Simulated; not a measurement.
Molecular dynamics of C3H3F2N (part 3 of 3)

The same run, continued: C3H3F2N; RKS PBE0-D4/STO-3G. It belongs to a series of runs on one base structure; here: dynamics from the highest image of the converged band.

Geometry of the input (Å):
```
N  0.2047  -1.5011  1.0123
C  0.9340  -0.4300  -0.0869
C  0.1961  0.5619  -0.4824
C  -0.4125  1.6216  -1.0016
F  -0.4911  2.8518  -0.4010
F  -1.0684  1.6386  -2.2054
H  -0.2456  -2.3213  0.5466
H  -0.3866  -1.1213  1.7907
H  1.3579  -1.3465  0.8106
```

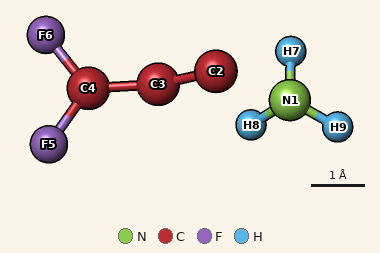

*The geometry at step 105 of the log (ball-and-stick view, seen at a tilt; atoms are numbered from 1 in the order of the input).*

Trajectory as extended XYZ (Å, eV, eV/Å), 22 of the 201 frames kept, from step=0 to step=200
```
9
Properties=species:S:1:pos:R:3:forces:R:3 step=0 time_fs=0.0 energy=-9930.39857 temperature=100.0
N     0.2047   -1.5011    1.0123   -0.0003  -0.0151  -0.0031
C     0.9340   -0.4300   -0.0869    0.0062   0.0196   0.0125
C     0.1961    0.5619   -0.4824    0.0017  -0.0091  -0.0081
C    -0.4125    1.6216   -1.0016   -0.0020   0.0044  -0.0007
F    -0.4911    2.8518   -0.4010   -0.0012  -0.0024  -0.0011
F    -1.0684    1.6386   -2.2054    0.0010  -0.0007   0.0008
H    -0.2456   -2.3213    0.5466   -0.0062   0.0032   0.0030
H    -0.3866   -1.1213    1.7907    0.0082   0.0021   0.0003
H     1.3579   -1.3465    0.8106   -0.0075  -0.0019  -0.0036
9
Properties=species:S:1:pos:R:3:forces:R:3 step=10 time_fs=5.0 energy=-9930.35415 temperature=51.2
N     0.2014   -1.5038    1.0205    0.3504  -0.2308  -0.2471
C     0.9493   -0.4233   -0.1063   -0.0846  -0.6184   0.2748
C     0.1818    0.5550   -0.4630   -0.0992   0.4532  -0.4673
C    -0.4050    1.6161   -1.0122    0.1254   0.4451   0.8334
F    -0.4956    2.8548   -0.4069    0.0953  -0.3824  -0.1492
F    -1.0658    1.6454   -2.1989   -0.1932  -0.1378  -0.4626
H    -0.2265   -2.3525    0.5872   -0.0288   0.0588  -0.2111
H    -0.4289   -1.1344    1.7756    0.3337   0.0917   0.0745
H     1.3616   -1.3806    0.7873   -0.4990   0.3207   0.3546
9
Properties=species:S:1:pos:R:3:forces:R:3 step=19 time_fs=9.5 energy=-9930.39387 temperature=95.2
N     0.2017   -1.5100    1.0244   -0.5378  -0.4263  -0.2393
C     0.9614   -0.4248   -0.1209   -0.3604   0.7413  -0.6965
C     0.1679    0.5547   -0.4523    0.3338  -0.2463  -0.1888
C    -0.3968    1.6181   -1.0095   -0.2468   0.4909   0.4392
F    -0.4986    2.8539   -0.4136    0.1483  -0.1324   0.0028
F    -1.0652    1.6501   -2.1975   -0.0670  -0.1851  -0.3380
H    -0.2104   -2.3640    0.5908    0.0385   0.0464  -0.0699
H    -0.4081   -1.1285    1.7787    0.1992   0.1151   0.2296
H     1.2907   -1.3649    0.8401    0.4922  -0.4036   0.8611
9
Properties=species:S:1:pos:R:3:forces:R:3 step=29 time_fs=14.5 energy=-9930.69955 temperature=433.2
N     0.1976   -1.5206    1.0252    1.0008   0.9484  -0.0258
C     0.9704   -0.4157   -0.1485    0.4577   0.3991  -0.7631
C     0.1567    0.5523   -0.4448   -0.3722   0.3915  -0.2551
C    -0.3922    1.6277   -0.9990   -0.4822  -0.4043  -0.2964
F    -0.5003    2.8522   -0.4206    0.1650   0.6233   0.3371
F    -1.0653    1.6532   -2.1996    0.1545  -0.1535   0.0548
H    -0.1878   -2.3769    0.5832   -0.0224  -0.2872   0.2425
H    -0.3435   -1.1101    1.8202   -0.1964  -0.3289  -0.0706
H     1.2636   -1.4424    1.0812   -0.7048  -1.1884   0.7765
9
Properties=species:S:1:pos:R:3:forces:R:3 step=38 time_fs=19.0 energy=-9931.30370 temperature=1098.6
N     0.2051   -1.5198    1.0244    2.0534   0.4352   0.2989
C     0.9845   -0.4010   -0.1854    0.5372  -0.4947   0.0064
C     0.1416    0.5552   -0.4420   -0.4401   0.2284  -0.0658
C    -0.3963    1.6312   -0.9937   -0.6481  -0.3680  -0.5834
F    -0.4999    2.8566   -0.4237    0.1815   0.8057   0.3552
F    -1.0639    1.6543   -2.2012    0.1370  -0.0951   0.1526
H    -0.1698   -2.4212    0.6282   -0.2873   0.1917   0.3618
H    -0.3302   -1.1477    1.8496   -0.8849  -0.2065  -0.2863
H     1.1547   -1.7294    1.4495   -0.6488  -0.4967  -0.2395
9
Properties=species:S:1:pos:R:3:forces:R:3 step=48 time_fs=24.0 energy=-9931.04439 temperature=813.6
N     0.2440   -1.5186    1.0373   -0.2486  -2.7657   3.3081
C     1.0098   -0.3908   -0.2274    0.1923   0.2167   0.1813
C     0.1190    0.5595   -0.4390    0.5712  -1.1855   0.4376
C    -0.4130    1.6302   -0.9977   -0.5526   0.4722  -0.0558
F    -0.4973    2.8702   -0.4233    0.2064   0.1723  -0.0257
F    -1.0610    1.6545   -2.2017   -0.1558  -0.0099  -0.1789
H    -0.2202   -2.4261    0.7160   -0.4145   0.6503  -1.1492
H    -0.4754   -1.2216    1.7915    0.0999   0.6082  -0.9972
H     0.8743   -2.0872    1.7558    0.3014   1.8414  -1.5202
9
Properties=species:S:1:pos:R:3:forces:R:3 step=57 time_fs=28.5 energy=-9931.02044 temperature=786.6
N     0.2749   -1.5488    1.0848   -3.9531  -0.6282  -1.1461
C     1.0363   -0.3793   -0.2619   -0.0392   0.5275   0.2787
C     0.1060    0.5471   -0.4307    0.3348  -0.3255  -0.1082
C    -0.4364    1.6347   -1.0016    0.3550  -0.2310   1.0913
F    -0.4928    2.8848   -0.4231    0.1578  -0.3416  -0.3149
F    -1.0600    1.6545   -2.2040   -0.4375   0.0822  -0.5077
H    -0.3187   -2.3092    0.6032    1.1987   0.2852  -0.7593
H    -0.6004   -1.1753    1.5772    0.9227   0.9497   0.3667
H     0.6838   -2.1475    1.8177    1.4607  -0.3182   1.0995
9
Properties=species:S:1:pos:R:3:forces:R:3 step=67 time_fs=33.5 energy=-9930.92995 temperature=686.9
N     0.2581   -1.5957    1.1298   -0.8488   1.2154  -1.1875
C     1.0652   -0.3577   -0.2940   -0.1004   0.2381   0.7057
C     0.0974    0.5281   -0.4235   -0.0481   0.7382  -0.5492
C    -0.4566    1.6353   -0.9874    0.5273  -0.6601   0.7270
F    -0.4860    2.8968   -0.4264    0.1071  -0.7009  -0.3812
F    -1.0636    1.6554   -2.2115   -0.1895   0.0962   0.1744
H    -0.2015   -2.1449    0.3501    0.6583  -0.8479   1.0240
H    -0.5430   -0.9566    1.4100    0.8086  -0.5875   0.7921
H     0.6803   -2.1615    1.9457   -0.9144   0.5086  -1.3053
9
Properties=species:S:1:pos:R:3:forces:R:3 step=76 time_fs=38.0 energy=-9930.64046 temperature=367.1
N     0.2254   -1.6217    1.1486    0.7508   1.3716  -1.5831
C     1.0892   -0.3331   -0.3118   -0.3112   0.4356   0.6053
C     0.0904    0.5212   -0.4254    0.5487   0.3072  -0.2796
C    -0.4668    1.6264   -0.9634   -0.1753   0.1353  -0.7985
F    -0.4786    2.9002   -0.4334    0.0751  -0.8948  -0.2581
F    -1.0689    1.6572   -2.2163    0.2509   0.0152   1.1686
H     0.0372   -2.1350    0.2799   -0.8662  -0.4224   0.3038
H    -0.3594   -0.8268    1.4040   -0.9844  -0.0786  -0.0253
H     0.5907   -2.1412    1.9317    0.7118  -0.8690   0.8669
9
Properties=species:S:1:pos:R:3:forces:R:3 step=86 time_fs=43.0 energy=-9930.45321 temperature=160.3
N     0.2021   -1.6333    1.1535    1.4399   0.0198   0.2791
C     1.1105   -0.2987   -0.3197   -0.1648   0.0529   0.6226
C     0.0922    0.5198   -0.4328    0.5129   0.2781  -0.0978
C    -0.4807    1.6185   -0.9509   -0.2400   0.4070  -1.3330
F    -0.4695    2.8937   -0.4440    0.0116  -0.6548   0.0054
F    -1.0722    1.6594   -2.2085    0.1923  -0.0654   1.1557
H     0.1258   -2.2017    0.2931   -1.1891   0.4588   0.2148
H    -0.3145   -0.7624    1.3872   -0.5449  -1.0858  -0.5267
H     0.5625   -2.1950    1.9558   -0.0179   0.5893  -0.3201
9
Properties=species:S:1:pos:R:3:forces:R:3 step=95 time_fs=47.5 energy=-9930.72747 temperature=462.5
N     0.2023   -1.6419    1.1565    1.4352   0.4807  -1.3650
C     1.1270   -0.2668   -0.3161    0.1409  -0.5614   0.7642
C     0.1019    0.5241   -0.4417   -0.1942   0.7933  -0.2492
C    -0.4962    1.6171   -0.9602    0.6546  -0.2738  -0.1970
F    -0.4612    2.8809   -0.4537   -0.0617  -0.0767   0.2597
F    -1.0734    1.6607   -2.1899   -0.4438  -0.0760  -0.1215
H    -0.0236   -2.2098    0.3335   -0.5399  -0.4684   0.0398
H    -0.4221   -0.8518    1.3002   -0.8718   0.0691   0.6401
H     0.5570   -2.1753    1.9639   -0.1193   0.1132   0.2290
9
Properties=species:S:1:pos:R:3:forces:R:3 step=105 time_fs=52.5 energy=-9930.89340 temperature=646.1
N     0.2170   -1.6389    1.1361   -2.0094   1.5522  -2.3432
C     1.1463   -0.2410   -0.2977   -0.3951  -0.4759   0.7251
C     0.1111    0.5411   -0.4555    0.3938  -0.2088   0.0643
C    -0.5009    1.6114   -0.9736    1.1452  -0.1258   0.7963
F    -0.4528    2.8659   -0.4612   -0.1282   0.4726   0.4608
F    -1.0806    1.6612   -2.1715   -1.1279  -0.0742  -1.5279
H    -0.2741   -2.2931    0.4433    1.1752  -0.3533   0.9567
H    -0.6416   -1.0204    1.3312    1.2637  -0.4413   0.8154
H     0.5142   -2.1366    2.0077   -0.3174  -0.3454   0.0524
9
Properties=species:S:1:pos:R:3:forces:R:3 step=114 time_fs=57.0 energy=-9930.79949 temperature=542.6
N     0.2100   -1.6202    1.0923   -1.8437  -1.4214   1.6683
C     1.1579   -0.2262   -0.2689   -0.4767  -0.3448   0.4400
C     0.1257    0.5536   -0.4668    0.9966  -1.1644   0.4849
C    -0.4875    1.6050   -0.9752    0.3197   0.7255  -0.1288
F    -0.4465    2.8571   -0.4632   -0.1411   0.6343   0.5286
F    -1.0982    1.6609   -2.1694   -0.8194  -0.1456  -1.0334
H    -0.3158   -2.4496    0.6738    0.6792   0.0263  -1.0049
H    -0.6763   -1.2091    1.5063   -0.0895   1.3397  -0.4412
H     0.4297   -2.1276    2.0178    1.3750   0.3505  -0.5136
9
Properties=species:S:1:pos:R:3:forces:R:3 step=124 time_fs=62.0 energy=-9930.97233 temperature=733.5
N     0.1705   -1.6185    1.0654   -0.5693  -1.4530   1.9929
C     1.1642   -0.2187   -0.2276    0.4755  -1.3739   0.6617
C     0.1568    0.5502   -0.4721   -0.4498   0.4262  -0.1542
C    -0.4662    1.6090   -0.9795   -0.1406   0.0706  -0.8901
F    -0.4412    2.8548   -0.4590   -0.1361   0.6550   0.4841
F    -1.1270    1.6587   -2.1785   -0.0170  -0.1914   0.1888
H    -0.2118   -2.5751    0.7508   -0.2769   0.9954  -0.8249
H    -0.6709   -1.1992    1.5900    0.1167  -0.0166  -1.0117
H     0.6117   -2.0484    1.9473    0.9974   0.8878  -0.4466
9
Properties=species:S:1:pos:R:3:forces:R:3 step=133 time_fs=66.5 energy=-9931.14964 temperature=929.4
N     0.1298   -1.6369    1.0697    2.8654   0.8605  -0.0768
C     1.1747   -0.2332   -0.1798   -0.4544  -1.1693   0.5323
C     0.1805    0.5513   -0.4786   -0.2491   0.7144  -0.4752
C    -0.4487    1.6149   -0.9971   -0.1093  -0.3064  -0.6113
F    -0.4380    2.8596   -0.4503   -0.1893   0.2819   0.1888
F    -1.1536    1.6548   -2.1857    0.4120  -0.1302   0.6632
H    -0.1534   -2.5412    0.6524   -0.2466  -0.3327  -0.0655
H    -0.6701   -1.1493    1.5047   -0.3612  -0.0817   0.5550
H     0.9436   -1.8034    1.7579   -1.6675   0.1636  -0.7104
9
Properties=species:S:1:pos:R:3:forces:R:3 step=143 time_fs=71.5 energy=-9930.80804 temperature=552.5
N     0.1165   -1.6458    1.0717   -0.6130   0.9722  -1.3906
C     1.1757   -0.2681   -0.1187   -1.8763   0.6161  -0.6239
C     0.2051    0.5626   -0.4933    1.1361  -0.5864  -0.0302
C    -0.4315    1.6175   -1.0271   -0.0488   0.2422   0.2724
F    -0.4366    2.8676   -0.4387   -0.2272  -0.5269  -0.3620
F    -1.1785    1.6489   -2.1861    0.5381  -0.0497   0.5814
H    -0.1200   -2.5055    0.5424    0.3829   0.1485   0.3198
H    -0.6881   -1.1401    1.4800    0.2844  -0.2035   0.2770
H     1.0471   -1.5148    1.4591    0.4239  -0.6125   0.9560
9
Properties=species:S:1:pos:R:3:forces:R:3 step=152 time_fs=76.0 energy=-9930.61549 temperature=339.6
N     0.1090   -1.6376    1.0586    1.1625   1.2947  -0.1434
C     1.1482   -0.2920   -0.0728   -1.0296   0.9161  -1.0912
C     0.2427    0.5664   -0.5084    0.1573   0.1573  -0.3255
C    -0.4163    1.6224   -1.0498    0.3455  -0.0903   1.1603
F    -0.4379    2.8697   -0.4318   -0.1881  -0.9194  -0.6338
F    -1.1951    1.6430   -2.1803    0.5625  -0.0232   0.3703
H    -0.0365   -2.4767    0.4858   -0.1716  -0.1843   0.0441
H    -0.6780   -1.1681    1.5274   -0.1600  -0.2984   0.1019
H     1.0922   -1.3762    1.3132   -0.6786  -0.8527   0.5173
9
Properties=species:S:1:pos:R:3:forces:R:3 step=162 time_fs=81.0 energy=-9930.65039 temperature=378.3
N     0.1115   -1.6108    1.0376    0.1751   0.9819  -0.7915
C     1.1003   -0.3036   -0.0414    0.7126  -0.0711  -0.8366
C     0.2853    0.5753   -0.5320   -1.4293   1.2639  -0.6698
C    -0.3938    1.6257   -1.0545    0.0556  -0.3939   0.8623
F    -0.4414    2.8616   -0.4313   -0.0864  -0.6382  -0.4828
F    -1.2065    1.6361   -2.1690    0.7775  -0.0211   0.4418
H     0.0222   -2.4581    0.4586   -0.3730  -0.2103   0.1444
H    -0.6837   -1.2677    1.5974   -0.1866  -0.3338   0.2180
H     1.0799   -1.3934    1.3053    0.3543  -0.5775   1.1143
9
Properties=species:S:1:pos:R:3:forces:R:3 step=171 time_fs=85.5 energy=-9931.02471 temperature=791.0
N     0.1190   -1.5701    1.0097    0.5803   1.0508   0.2426
C     1.0662   -0.3134   -0.0282    0.8335  -0.0887  -0.9767
C     0.3035    0.6002   -0.5622   -0.5085  -0.6924   0.6031
C    -0.3737    1.6237   -1.0452   -1.1444   0.4380  -0.4831
F    -0.4456    2.8477   -0.4360   -0.0257   0.1695  -0.0525
F    -1.2086    1.6297   -2.1542    0.8377   0.0009   0.4241
H     0.0131   -2.4680    0.4723    0.0972   0.1647   0.2532
H    -0.6958   -1.4429    1.6854    0.4691  -0.1870  -0.3032
H     1.0649   -1.5458    1.4919   -1.1392  -0.8559   0.2926
9
Properties=species:S:1:pos:R:3:forces:R:3 step=181 time_fs=90.5 energy=-9930.85003 temperature=598.1
N     0.1362   -1.5144    0.9875    0.0334  -1.9730   3.3003
C     1.0448   -0.3250   -0.0321    1.2780   0.2142  -1.0276
C     0.3143    0.6141   -0.5840   -0.0183  -1.8783   1.4662
C    -0.3717    1.6286   -1.0427   -1.0491   0.1328  -0.6109
F    -0.4506    2.8347   -0.4416    0.0101   1.1289   0.4134
F    -1.2015    1.6227   -2.1335    0.2313   0.0346  -0.3453
H     0.0159   -2.4491    0.5065    0.1049   0.2320  -0.9774
H    -0.6624   -1.6351    1.7136   -0.9409   1.1340  -0.8331
H     0.8533   -1.8549    1.7315    0.3505   0.9748  -1.3857
9
Properties=species:S:1:pos:R:3:forces:R:3 step=190 time_fs=95.0 energy=-9930.90438 temperature=657.7
N     0.1500   -1.4892    1.0072   -1.9011  -2.5407   0.7717
C     1.0475   -0.3334   -0.0524    1.9892  -0.3693  -0.3660
C     0.3207    0.5995   -0.5814   -1.4964   0.2460   0.4915
C    -0.3857    1.6337   -1.0485    0.7964  -1.5014   1.0832
F    -0.4549    2.8344   -0.4427    0.0664   1.2916   0.4755
F    -1.1927    1.6166   -2.1187   -0.6951   0.0318  -1.4836
H     0.0430   -2.3562    0.3835    0.0250   0.8790  -0.4262
H    -0.7732   -1.6123    1.5737   -0.3043   1.1178  -0.6836
H     0.7192   -1.9883    1.7401    1.5199   0.8453   0.1376
9
Properties=species:S:1:pos:R:3:forces:R:3 step=200 time_fs=100.0 energy=-9931.06788 temperature=838.4
N     0.1376   -1.4954    1.0396   -0.8149   0.4300  -1.8332
C     1.0855   -0.3476   -0.0822    1.0732   0.3220  -0.1142
C     0.3032    0.5834   -0.5670   -0.6332  -0.4020   0.7378
C    -0.3894    1.6158   -1.0365    0.4156  -0.1852   1.1196
F    -0.4589    2.8481   -0.4388    0.1678   0.1797   0.0053
F    -1.1904    1.6103   -2.1188   -0.5828  -0.0094  -1.1749
H     0.0830   -2.1092    0.1838    0.1751  -0.5004   0.6439
H    -0.9065   -1.3743    1.3039    1.4492  -0.2216   0.8420
H     0.8158   -1.9492    1.7300   -1.2501   0.3869  -0.2264
```

Key numbers

```tsv
quantity	value
outcome	finished
mean temperature over the second half	622 K
trajectory	200 steps, 100 fs
ensemble	nve
temperature in the input	100.0 K
time step	0.5 fs
potential energy (last step)	−9931.0679 eV
mean-field energy (last step)	−9930.9492 eV
largest force (length of the vector) (last step)	2.052 eV/Å
wall time	5.7 min
peak memory	0.093 GiB
```

Notes

So short a trajectory is not equilibrated.

Hardware used: one thread of Arm Neoverse V1. The host was shared with other jobs. The program was a development build.
